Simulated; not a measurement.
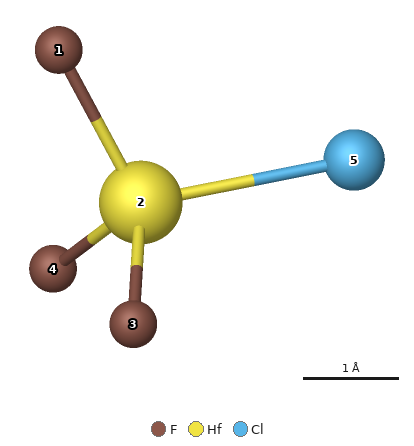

The structure as given in the input (ball-and-stick view, seen at a tilt; atoms are numbered from 1 in the order of the input). Sticks mark near contacts.

# Geometry relaxation, with input and output: HfClF3

HfClF3, SMILES [F][Hf]([F])([F])[Cl], computed with RKS PBE-D4/def2-TZVP.

Figures and captions count atoms from 1; the log counts them from 0 in places.

**Input file**
```yaml
crystal:
  periodic: [false, false, false]
  atoms:
    - { symbol: F, position_ang: [-0.679288, -0.517562, 1.7326] }
    - { symbol: Hf, position_ang: [0.015944, -0.093144, 0.005059] }
    - { symbol: F, position_ang: [1.847206, -0.630421, -0.075997] }
    - { symbol: F, position_ang: [-0.971904, -1.056303, -1.315992] }
    - { symbol: Cl, position_ang: [-0.161958, 2.223831, -0.38707] }
basis:
  gaussian: { orbitals: def2-TZVP }
hamiltonian:
  xc: pbe
  dispersion: d4
output:
  forces: true
relax:
  f_tol: 0.003
  max_steps: 120
```

Hardware: 1 thread of Arm Neoverse N1, 98 GiB of memory available, shared host.

Launch command:
```bash
dft run input.yaml --threads 1 --pin off --max-ram 2560MiB --backend cpu --events-out ev --progress --plain --runs-dir out
```

**Log**
```
The last accepted step is kept in [file] (removed where the run ends without a failure and the disk answers)
Engine: dft, aarch64-unknown-linux-gnu
Functional definition: PBE
  parameter kappa = 0.804
  parameter beta = 0.06672455060314922
  exchange = pbe_x(kappa = kappa, mu = beta*pi^2/3)
  correlation = pbe_c(beta = beta)
1069 factors; their error is unknown
mean field evaluation 1: about -21974.3878 eV, gradient 7.0e1 eV
mean field evaluation 2: about -21892.5990 eV, gradient 2.4e2 eV
mean field evaluation 4: about -21981.2905 eV, gradient 8.5e0 eV
mean field evaluation 8: about -21981.4340 eV, gradient 5.3e-2 eV
mean field evaluation 16: about -21981.4275 eV, gradient 1.7e-4 eV
mean field -21981.42750160 eV, -807.8025611371 hartree, gradient 9.0e-6 eV, S^2 0.000000; 0 other end points of the search recorded, 0 dependent functions left out
the calculation of the forces begins
reference -21981.42754914 eV, -807.8025628842 hartree; 28, 28 occupied and 142, 142 virtual orbitals, 1069 factors
relax step   1: F+E_penalty+E_count = -21981.52302467 eV  Δ(F+E_penalty+E_count) = +0.000e0 eV  max|allowed force component| = 1.363e-1 eV/Å  Δτ_max = 0.0000 Å  (28 SCF iters, accepted)
these checks for a lower state are left out or cut short: starts, cluster_reference, orbital_swaps, neighbouring_geometries, increment
1069 factors; their error is unknown
mean field -21981.42831333 eV, -807.8025909677 hartree, gradient 1.2e-5 eV, S^2 0.000000; 0 other end points of the search recorded, 0 dependent functions left out
the calculation of the forces begins
reference -21981.42836086 eV, -807.8025927145 hartree; 28, 28 occupied and 142, 142 virtual orbitals, 1069 factors
relax step   2: F+E_penalty+E_count = -21981.52421618 eV  Δ(F+E_penalty+E_count) = -1.192e-3 eV  max|allowed force component| = 7.005e-2 eV/Å  Δτ_max = 0.0091 Å  (28 SCF iters, accepted)
these checks for a lower state are left out or cut short: starts, cluster_reference, orbital_swaps, neighbouring_geometries, increment
1069 factors; their error is unknown
mean field evaluation 32: about -21981.4286 eV, gradient 1.1e-5 eV
mean field -21981.42855965 eV, -807.8026000198 hartree, gradient 1.1e-5 eV, S^2 0.000000; 0 other end points of the search recorded, 0 dependent functions left out
the calculation of the forces begins
reference -21981.42860719 eV, -807.8026017667 hartree; 28, 28 occupied and 142, 142 virtual orbitals, 1069 factors
relax step   3: F+E_penalty+E_count = -21981.52437826 eV  Δ(F+E_penalty+E_count) = -1.621e-4 eV  max|allowed force component| = 6.128e-3 eV/Å  Δτ_max = 0.0030 Å  (29 SCF iters, accepted)
these checks for a lower state are left out or cut short: starts, cluster_reference, orbital_swaps, neighbouring_geometries, increment
1069 factors; their error is unknown
mean field -21981.42856762 eV, -807.8026003125 hartree, gradient 1.1e-5 eV, S^2 0.000000; 0 other end points of the search recorded, 0 dependent functions left out
the calculation of the forces begins
reference -21981.42861515 eV, -807.8026020594 hartree; 28, 28 occupied and 142, 142 virtual orbitals, 1069 factors
relax step   4: F+E_penalty+E_count = -21981.52438072 eV  Δ(F+E_penalty+E_count) = -2.454e-6 eV  max|allowed force component| = 9.506e-4 eV/Å  Δτ_max = 0.0005 Å  (30 SCF iters, accepted)
```

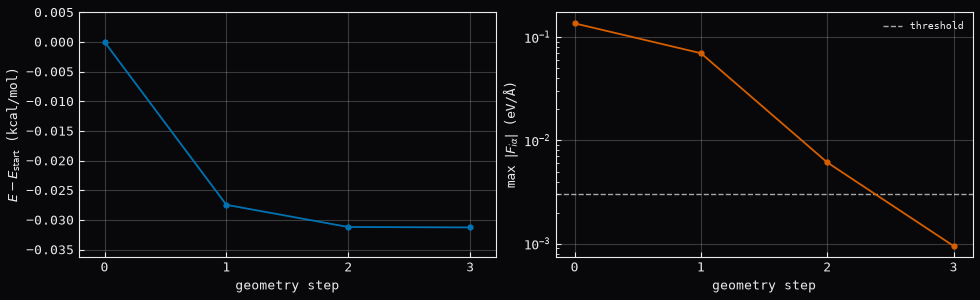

Progress of the relaxation, step by step (the first geometry is step 0 here and step 1 in the log). The largest moves after the best rigid fit, 0.006 Å, are those of F4 and Cl5. By element the largest moves are Cl 0.006 Å, F 0.005 Å, Hf 0.003 Å. Distances before and after: Hf2–Cl5 2.357 → 2.348 Å. After 3 geometry steps the energy has fallen by 0.03 kcal/mol. Largest force component: 0.14 eV/Å at the start, 0.00095 eV/Å at the end. (Atoms are counted from 1 in the order of the input.)

```
1069 factors; their error is unknown
mean field -21981.42856762 eV, -807.8026003125 hartree, gradient 1.9e-5 eV, S^2 0.000000; 1 other end points of the search recorded, 0 dependent functions left out
the calculation of the forces begins
reference -21981.42861515 eV, -807.8026020594 hartree; 28, 28 occupied and 142, 142 virtual orbitals, 1069 factors
Total energy: -21981.52442825 eV, -807.8061231258 hartree
Atom 0 at    -0.677467    -0.517555     1.727937 Å, force     0.000361    -0.000090    -0.000825 eV/Å
Atom 1 at     0.015794    -0.090531     0.004593 Å, force     0.000049    -0.000434     0.000011 eV/Å
Atom 2 at     1.842280    -0.629449    -0.075611 Å, force    -0.000951    -0.000013     0.000084 eV/Å
Atom 3 at    -0.969309    -1.054439    -1.311984 Å, force     0.000566     0.000232     0.000785 eV/Å
Atom 4 at    -0.161297     2.218374    -0.386337 Å, force    -0.000025     0.000304    -0.000056 eV/Å
Dipole moment:    -0.000067     0.000378     0.000010 e Å
```

**Trajectory as extended XYZ (Å, eV, eV/Å), 4 frames, from step=1 to step=4**
```
5
Properties=species:S:1:pos:R:3:forces:R:3 step=1 energy=-21981.52302
F    -0.6793   -0.5176    1.7326    0.0442   0.0205  -0.1087
Hf    0.0159   -0.0931    0.0051    0.0008   0.0281  -0.0093
F     1.8472   -0.6304   -0.0760   -0.1207   0.0302   0.0066
F    -0.9719   -1.0563   -1.3160    0.0650   0.0576   0.0886
Cl   -0.1620    2.2238   -0.3871    0.0107  -0.1363   0.0229
5
Properties=species:S:1:pos:R:3:forces:R:3 step=2 energy=-21981.52422
F    -0.6774   -0.5167    1.7276   -0.0033  -0.0004   0.0073
Hf    0.0157   -0.0895    0.0044    0.0056  -0.0668   0.0107
F     1.8420   -0.6287   -0.0757    0.0072  -0.0006  -0.0006
F    -0.9692   -1.0536   -1.3120   -0.0042  -0.0023  -0.0055
Cl   -0.1610    2.2149   -0.3857   -0.0054   0.0701  -0.0119
5
Properties=species:S:1:pos:R:3:forces:R:3 step=3 energy=-21981.52438
F    -0.6776   -0.5173    1.7281    0.0014  -0.0001  -0.0032
Hf    0.0158   -0.0907    0.0046    0.0007  -0.0061   0.0007
F     1.8425   -0.6292   -0.0757   -0.0039   0.0003   0.0003
F    -0.9695   -1.0543   -1.3122    0.0022   0.0012   0.0030
Cl   -0.1613    2.2179   -0.3862   -0.0004   0.0046  -0.0008
5
Properties=species:S:1:pos:R:3:forces:R:3 step=4 energy=-21981.52438
F    -0.6775   -0.5176    1.7279    0.0004  -0.0001  -0.0008
Hf    0.0158   -0.0905    0.0046    0.0000  -0.0004   0.0000
F     1.8423   -0.6294   -0.0756   -0.0010   0.0000   0.0001
F    -0.9693   -1.0544   -1.3120    0.0006   0.0002   0.0008
Cl   -0.1613    2.2184   -0.3863    0.0000   0.0003  -0.0001
```

**Key numbers**

```tsv
quantity	value
outcome	converged
total energy	−21981.5244 eV
mean-field energy	−21981.4286 eV
largest force (length of the vector) at the end	0.001 eV/Å
wall time	42 s
peak memory	0.19 GiB
```
